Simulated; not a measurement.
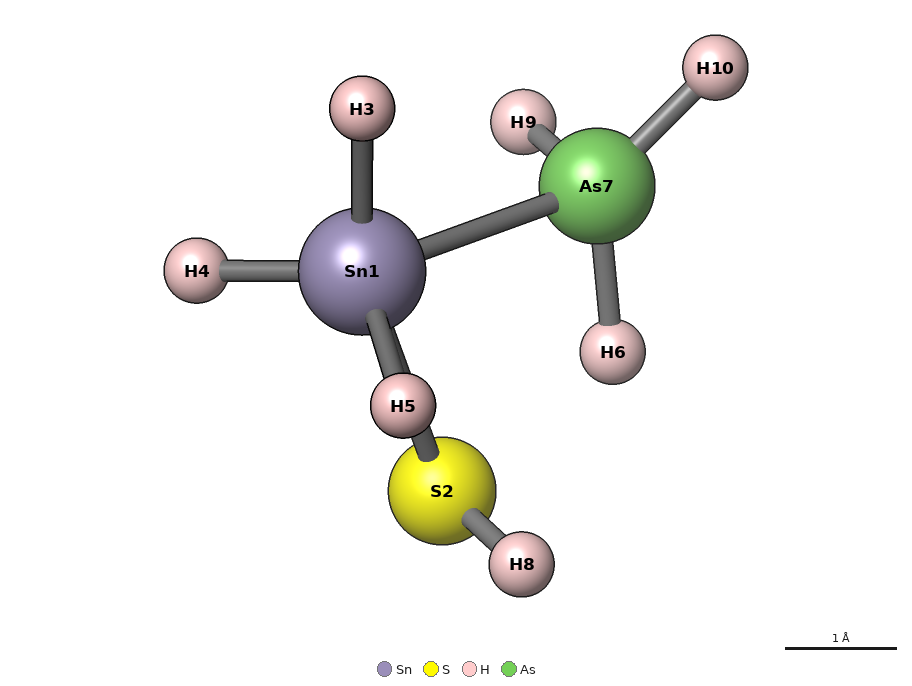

The view is orthographic, and the bar gives the scale. Computed geometry: PBE0-D4/def2-TZVP saddle-point search.

Give an XYZ file in the frame of the picture: x to the right, y up, z towards the viewer, origin at the mean of the atomic positions.

```xyz
10
AsH7SSn
Sn  -1.01   0.11   0.93
S   -0.28  -1.87  -1.02
H   -1.01   1.58   1.86
H   -2.50   0.12   0.12
H   -0.64  -1.10   2.07
H    1.26  -0.61  -1.11
As   1.12   0.88  -0.58
H    0.43  -2.53  -0.10
H    0.45   1.46  -1.80
H    2.18   1.95  -0.37
```

Timing: the calculation behind this (10 atoms in its input) took 7.7 s of wall time on 8 threads of Arm Neoverse V2. The host was shared, so the time is rough. The program was a development build.
